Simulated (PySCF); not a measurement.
```csv
atom,x (Å),y (Å),z (Å)
C,0.9822,2.2721,-0.3236
C,0.7045,0.9858,0.0655
C,1.6988,0.0949,0.4386
C,1.4606,-1.3028,0.8662
C,-0.7350,0.5321,0.0879
O,-0.9154,-0.5116,-0.8726
C,-2.1822,-0.9942,-0.9374
F,-2.5133,-1.7054,0.2023
H,0.2063,2.9549,-0.6159
H,1.9930,2.6366,-0.3425
H,2.7219,0.4354,0.3858
H,1.1574,-1.9129,0.0124
H,0.6488,-1.3629,1.5920
H,2.3576,-1.7380,1.2993
H,-1.4037,1.3674,-0.1609
H,-1.0018,0.1590,1.0863
H,-2.2375,-1.6984,-1.7744
H,-2.9511,-0.2058,-1.0208
```

Geometry: GFN2-xTB.

Theory: UKS B3LYP, pcH-1 on C F H O, non-relativistic, mean-field spin-orbit, GIAO in PySCF 2.14.0, density-fitted response routines.

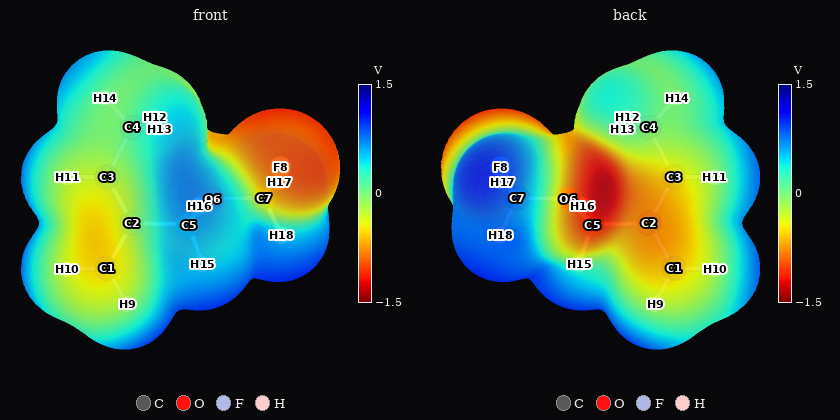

C6H10FO (SMILES C=C([CH]C)COCF) (doublet). The molecular electrostatic potential painted on the density surface at 0.002 e/bohr³, seen from the front and from behind; the colour scale runs from red (negative) to blue (positive).

Q: Which sites attract a positive test charge, and which a negative one?

A: A positive charge is drawn to the negative regions and a negative charge to the positive ones. The most negative region (about −1.2 V, or −28 kcal/mol for a unit charge) lies over O6, the most positive (about +1.0 V, or +23 kcal/mol for a unit charge) over H15, H17 and H18. O6 is a likely acceptor of a hydrogen bond.

The PySCF run behind this (18 atoms in its input) took 79 s (wall time) on one thread of Arm Neoverse V1, with a peak memory of 0.96 GiB. The host was shared with other jobs.
